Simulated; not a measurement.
# Local environments in C(110) slab, H on the bottom face (210 atoms)

The cell holds 210 atoms: 180 C and 30 H. Its edges and angles: a = 12.611 Å, b = 10.701 Å, c = 19.196 Å, α = 90.0°, β = 90.0°, γ = 90.0°. It derives from C (diamond-structure). Diamond-structure C (a = 3.567 Å), (110) slab of 6 atomic planes, 5 x 3 surface cells, H on the broken bonds of the bottom face, 12 Å of vacuum; displaced by a Gaussian of 0.02 Å. Regions: slab, 180 atoms (180 C); hydrogen, 30 atoms (30 H). Vacuum lies along c.

Method: Kohn-Sham DFT, PBE+D3(BJ), PAW (set soft_2), plane waves (cutoff 420 eV, Γ point, gaussian smearing of 0.05 eV), at the geometry as built.

The whole cell was solved; only parts of it are printed.

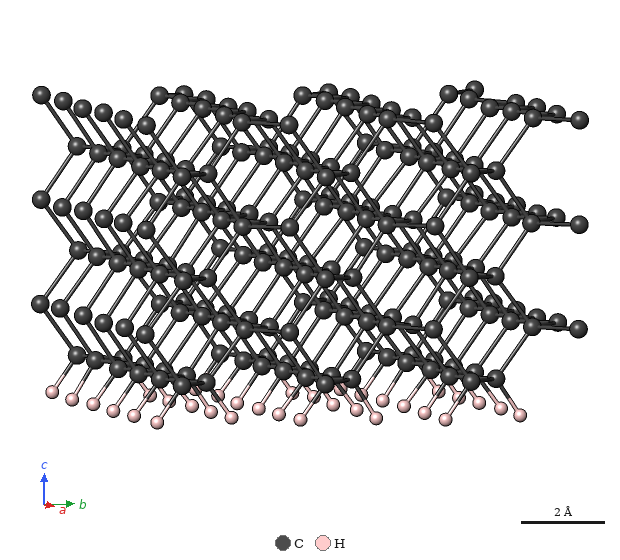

The whole cell (carbon dark grey, hydrogen pink). Some periodic images of atoms are drawn too.

Local excerpt of 46 atoms (numbers count through the whole input) about C95, which has 3 bonded neighbours where the commonest count for C is 4; x, y, z are measured from there.

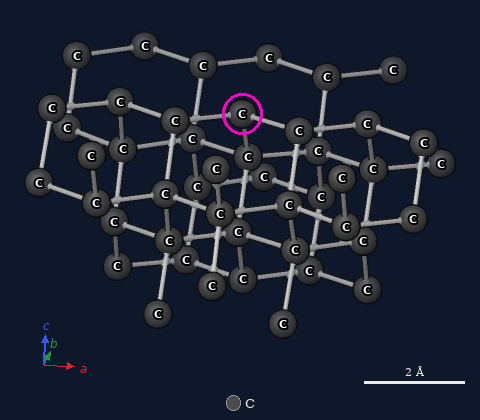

The atoms of the table, within 4.6 Å (arrows a, b, c point along x, y, z); some may hide others; the central atom is ringed.

```
atom      x      y      z  distance (Å)  bonds  Löwdin charge (e)     Fx     Fy  Fz (eV/Å)
 C95   0.00   0.00   0.00          0.00      3               0.03   1.02  -5.27      -0.17
 C94   0.04   0.88  -1.19          1.48      4               0.04  -0.09   1.54      -0.71
 C48  -1.23  -0.93   0.04          1.54      3               0.00  -0.21   4.63      -1.40
 C84   1.28  -0.89   0.05          1.56      3               0.00  -0.22   3.66      -1.58
 C93  -1.23   1.77  -1.22          2.47      4               0.04   0.10  -2.07       0.70
 C59  -2.48  -0.03   0.04          2.48      3               0.00  -0.05  -4.25      -1.31
 C91   0.02  -0.04  -2.49          2.49      4               0.01   0.61   0.10       0.04
 C45  -1.23  -1.82  -1.22          2.51      4               0.05  -0.30  -0.94       0.42
 C81   1.27  -1.81  -1.22          2.52      4               0.05   0.86  -1.54       1.37
C129   1.32   1.77  -1.24          2.53      4               0.04  -0.61  -1.79       1.75
C131   2.54  -0.05   0.05          2.54      3               0.00   0.42  -3.45      -1.30
 C96  -1.20   2.64   0.05          2.90      3              -0.01  -1.01   4.48      -1.30
 C58  -2.50   0.84  -1.26          2.92      4               0.04   0.25   2.25       2.10
C132   1.31   2.62   0.04          2.93      3              -0.01  -0.19   4.75      -1.35
 C44  -1.24  -0.90  -2.50          2.93      4               0.01   0.52  -0.78       0.05
 C80   1.32  -0.92  -2.46          2.94      4               0.01  -1.88   1.12      -0.54
C130   2.59   0.85  -1.21          2.98      4               0.05  -0.89   1.99       1.09
 C46   0.02  -2.73  -1.22          2.99      4               0.04   0.35   2.61       0.83
 C55  -2.48  -0.02  -2.50          3.52      4               0.01  -1.22  -0.71      -0.01
C143   0.00   3.54   0.03          3.54      3               0.01   0.92  -4.06      -1.51
C127   2.56  -0.01  -2.44          3.54      4               0.01   0.13  -1.84      -1.75
 C47   0.01  -3.60   0.01          3.60      3               0.01   0.58  -5.14      -0.55
 C92  -1.19   2.61  -2.51          3.81      4               0.01  -1.72   0.97       0.48
 C24  -3.72  -0.93   0.07          3.84      3              -0.01  -0.85   4.05      -1.86
 C90   0.05   0.85  -3.77          3.87      4               0.02  -1.61  -0.37       0.94
 C22  -2.49  -2.69  -1.24          3.87      4               0.04  -0.58   0.80       1.10
C128   1.31   2.66  -2.49          3.88      4               0.01  -1.05  -0.68      -0.06
C120   3.81  -0.88   0.03          3.91      3               0.01  -0.06   2.94      -1.72
 C82   2.57  -2.70  -1.26          3.93      4               0.05  -1.27   0.54       2.13
C139   0.01   3.52  -2.48          4.30      4               0.02   1.00   0.47      -0.73
C125   1.27   1.71  -3.75          4.31      4               0.02   1.65   1.36      -0.43
 C89  -1.23   1.73  -3.77          4.33      4               0.02   1.03   0.20       0.19
 C77   1.26  -1.75  -3.75          4.33      4               0.02   2.22  -2.79       0.74
C167   2.53   3.51   0.02          4.33      3               0.00   0.60  -3.87      -1.22
 C57  -3.76   1.78  -1.23          4.34      4               0.04   0.06  -2.69       0.33
C107  -2.52   3.54   0.05          4.34      3               0.00   0.33  -4.41      -1.35
 C43   0.04  -3.59  -2.47          4.36      4               0.02  -1.07  -0.92      -1.05
 C23  -2.52  -3.55   0.04          4.36      3              -0.01   0.66  -5.10      -1.37
 C41  -1.27  -1.82  -3.76          4.37      4               0.01   0.78  -0.34      -0.15
 C21  -3.79  -1.83  -1.21          4.38      4               0.05   1.96   0.16       0.53
C153   3.82   1.74  -1.25          4.38      4               0.05   0.10  -0.93       2.10
C117   3.80  -1.84  -1.27          4.41      4               0.05   0.37  -0.25       2.31
 C83   2.57  -3.61   0.05          4.43      3              -0.02  -0.77  -3.86      -2.19
 C60  -3.76   2.61   0.03          4.58      3               0.00  -0.17   4.85      -0.84
 C54  -2.50   0.89  -3.75          4.59      4               0.02   0.12  -1.39      -0.76
C126   2.57   0.85  -3.75          4.62      4               0.02  -1.10   0.79       0.57
```

The column of bonds counts only the pairs C-C within 1.85 Å, C-H within 1.34 Å; other neighbours, such as metal atoms beside each other in a compound, aren't counted, and periodic images can show an atom twice.

Local excerpt of 26 atoms (numbers count through the whole input) about C145, whose charge lies farthest from its element's mean; x, y, z are measured from there.

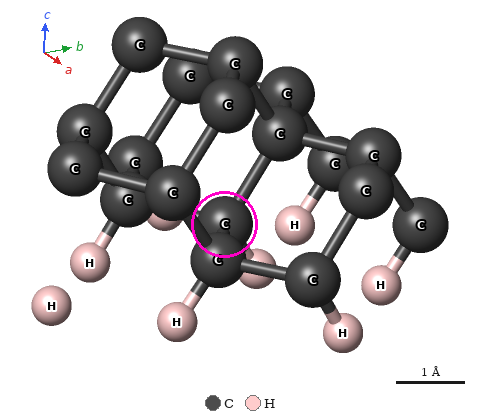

The atoms of the table, within 3.1 Å (arrows a, b, c point along x, y, z); some may hide others; the central atom is ringed.

```
atom      x      y      z  distance (Å)  bonds  Löwdin charge (e)     Fx     Fy  Fz (eV/Å)
C145   0.00   0.00   0.00          0.00      4              -0.14  -0.33  -2.81       3.76
H205  -0.01   0.62  -0.83          1.03      1               0.18  -0.04   0.99      -1.94
C146   1.26  -0.90   0.05          1.55      4              -0.11  -0.02   0.55      -0.37
C122  -1.26  -0.93   0.06          1.57      4              -0.12   0.60   1.81      -0.95
C148  -0.02   0.88   1.31          1.58      4               0.02   0.42  -0.15      -0.79
H202  -1.23  -1.55  -0.84          2.15      1               0.15  -0.12   0.04       0.05
H206   1.29  -1.57  -0.83          2.19      1               0.15  -0.02   0.57       0.07
C171   1.23   1.76   1.29          2.50      4               0.02   0.62  -0.09       0.87
H208  -1.22   2.04  -0.82          2.52      1               0.15  -0.21   0.27      -0.12
C121  -2.53  -0.03   0.02          2.53      4              -0.13   0.52  -2.73       2.56
 C25   2.53  -0.02   0.08          2.53      4              -0.11  -0.26  -1.12      -1.13
H210   1.25   2.04  -0.84          2.54      1               0.16   0.14  -0.26      -0.62
C123  -1.25  -1.79   1.31          2.54      4               0.02   0.59  -1.15       0.72
C159  -1.26   1.77   1.32          2.54      4               0.02  -0.34   0.03      -1.19
C147   1.28  -1.80   1.29          2.56      4               0.02  -1.16  -0.16       0.81
C149  -0.01  -0.01   2.58          2.58      4               0.02   0.52  -1.07      -1.40
H201  -2.53   0.56  -0.85          2.72      1               0.18   0.05   0.98      -1.62
H185   2.53   0.58  -0.88          2.74      1               0.15   0.03  -0.37       0.94
C124  -2.50   0.83   1.29          2.93      4               0.02  -1.13   1.03       0.04
C170   1.27   2.65   0.04          2.94      4              -0.12  -0.45   1.39       1.20
 C28   2.47   0.86   1.34          2.94      4               0.02   1.90   0.77      -2.22
C158  -1.27   2.71   0.05          2.99      4              -0.11   0.47  -1.57       0.46
C150   1.26  -0.92   2.56          2.99      4               0.02   0.28   0.54       0.42
C126  -1.23  -0.93   2.58          3.00      4               0.02  -1.10   0.79       0.57
C112   0.00  -2.72   1.34          3.04      4               0.02   0.49   1.09      -2.04
H199   0.00  -2.98  -0.83          3.10      1               0.17   0.01   0.45      -0.73
```

The column of bonds counts only the pairs C-C within 1.85 Å, C-H within 1.34 Å; other neighbours, such as metal atoms beside each other in a compound, aren't counted, and periodic images can show an atom twice.

Local excerpt of 46 atoms (numbers count through the whole input) about C118, picked at random; x, y, z are measured from there.

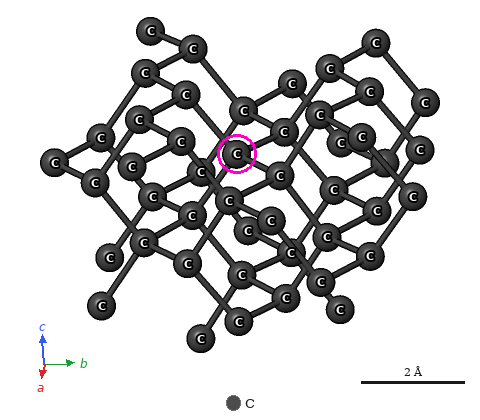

The atoms of the table, within 4.4 Å (arrows a, b, c point along x, y, z); some may hide others; the central atom is ringed.

```
atom      x      y      z  distance (Å)  bonds  Löwdin charge (e)     Fx     Fy  Fz (eV/Å)
C118   0.00   0.00   0.00          0.00      4               0.05  -0.59   0.62       0.75
  C9   1.24   0.91  -0.01          1.54      4               0.04   0.96  -2.86       0.50
C117  -1.27   0.87  -0.05          1.54      4               0.05   0.37  -0.25       2.31
C119  -0.04  -0.92   1.25          1.55      3               0.01   0.59  -3.69      -1.49
C115  -0.04  -0.93  -1.26          1.56      4               0.01   1.56   0.56      -0.75
 C12   1.23   1.75   1.22          2.46      3              -0.01   1.20   5.04      -0.67
 C72   1.22  -1.76   1.24          2.48      3               0.00   0.85   3.72      -1.39
 C82  -2.50   0.01  -0.04          2.51      4               0.05  -1.27   0.54       2.13
C114   0.01  -0.03  -2.51          2.51      4               0.02   0.14   0.83      -0.91
C180  -1.30  -1.77   1.25          2.53      3               0.01   1.00   3.32      -1.85
C116  -1.28   1.76  -1.29          2.53      4               0.01   1.05   0.84       0.63
  C8   1.28   1.76  -1.30          2.53      4               0.01  -1.18   1.48       1.31
C120  -1.26   1.82   1.24          2.54      3               0.01  -0.06   2.94      -1.72
 C68   1.24  -1.81  -1.31          2.55      4               0.01   0.77   0.83       0.79
C176  -1.29  -1.77  -1.31          2.55      4               0.01   0.25  -0.68       1.35
 C10   2.56  -0.01   0.00          2.56      4               0.04  -1.94   1.05       0.86
C155   0.02   2.66   1.22          2.92      3               0.01  -0.97  -3.79      -1.20
 C83  -2.51  -0.90   1.27          2.95      3              -0.02  -0.77  -3.86      -2.19
C151   0.00   2.67  -1.28          2.96      4               0.01   0.15  -0.72      -1.09
 C11   2.53  -0.88   1.25          2.96      3               0.00  -0.83  -4.69      -1.26
C113  -1.25   0.87  -2.55          2.97      4               0.02  -0.44  -0.19       0.68
 C69   1.27  -2.69  -0.02          2.97      4               0.05   0.09  -0.45       1.12
C177  -1.24  -2.71  -0.04          2.98      4               0.05  -1.19  -0.11       1.60
  C5   1.29   0.89  -2.54          2.98      4               0.02  -1.56  -0.25      -0.16
  C7   2.55  -0.89  -1.28          2.99      4               0.01  -1.71  -0.63      -0.03
 C79  -2.54  -0.89  -1.31          2.99      4               0.01  -0.22  -1.07       0.53
C178   0.03  -3.54  -0.04          3.55      4               0.04  -0.94  -0.05       2.10
  C6   2.52   0.04  -2.52          3.56      4               0.02   0.40  -2.29      -0.89
 C78  -2.51  -0.04  -2.54          3.57      4               0.01  -0.84   1.87      -1.18
C154  -0.01   3.57  -0.04          3.57      4               0.05   1.19   0.62       1.58
 C21   3.75   0.87   0.00          3.85      4               0.05   1.96   0.16       0.53
 C35   2.56   2.64   1.23          3.87      3               0.02  -0.80  -3.72      -1.16
C131  -2.53   2.65   1.26          3.88      3               0.00   0.42  -3.45      -1.30
 C31   2.52   2.67  -1.26          3.88      4               0.02  -0.14  -0.60      -1.32
C127  -2.51   2.70  -1.23          3.88      4               0.01   0.13  -1.84      -1.75
C173  -1.26  -2.67  -2.53          3.89      4               0.01  -0.15  -0.87      -0.87
C111   0.01  -0.90  -3.80          3.90      4               0.02  -0.07  -0.46      -0.25
 C81  -3.80   0.89   0.00          3.90      4               0.05   0.86  -1.54       1.37
 C65   1.26  -2.70  -2.58          3.94      4               0.02   0.24   0.04       1.51
 C80  -3.75   1.78  -1.24          4.33      4               0.01  -1.88   1.12      -0.54
C130  -2.49   3.55   0.01          4.34      4               0.05  -0.89   1.99       1.09
C168  -3.76  -1.80   1.19          4.34      3               0.01  -0.34   4.74      -0.69
C112  -1.26   1.75  -3.77          4.34      4               0.02   0.49   1.09      -2.04
 C20   3.76   1.76  -1.30          4.35      4               0.01   1.07   0.73       1.36
C108   3.78  -1.78   1.23          4.36      3               0.00  -0.02   4.16      -1.12
 C34   2.52   3.56  -0.05          4.36      4               0.04   0.42   1.01       2.90
```

The column of bonds counts only the pairs C-C within 1.85 Å, C-H within 1.34 Å; other neighbours, such as metal atoms beside each other in a compound, aren't counted, and periodic images can show an atom twice.

Neighbours are counted within 1.85 Å (C-C), 1.34 Å (C-H).

Length of the force by element and coordination:

```
element  coordination  atoms  mean length of the force (eV/Å)  spread  least  most
      C           all    180                             2.33    1.22  0.192  5.37
      C             3     30                             4.47   0.508   3.41  5.37
      C             4    150                             1.90   0.793  0.192  4.70
      H           all     30                            0.803   0.587  0.136  2.38
```

Löwdin charges by element and coordination (they lack the spilled electrons, 0.019 e an atom on average):

```
element  coordination  atoms  mean charge (e)  spread    least    most
      C           all    180           -0.004  0.0544   -0.135  0.0496
      C             3     30           0.0022  0.0122  -0.0228  0.0309
      C             4    150          -0.0053  0.0592   -0.135  0.0496
      H           all     30            0.160  0.0093    0.146   0.180
```

The slab bears a dipole and has periodic images along its normal, so a spurious field crosses the vacuum. The main run has no spin polarisation, so any moments at edges, vacancies or dangling bonds can't form in it. Only the Γ point is sampled, in a cell whose shortest periodic width is 11 Å. The Löwdin charges lack the electrons that the projection spills, 0.019 e an atom on average.

Run time: 68 s on 4 threads of Intel Xeon Platinum 8375C at 2.90GHz (Ice Lake), shared host (SCF and DOS, PBE+D3(BJ), HC6, 210 atoms, k-mesh 1×1×1, cutoff 420 eV).

[Logs are printed without paths, hosts, clocks, repeated set-up lines and the standing remarks that a program may print on its own settings, such as how far it seeks lower states.]

[Hosts, paths, dates, database ids (printed as entryN), source tags and the programs' standing remarks are cut or masked in the printed files.]
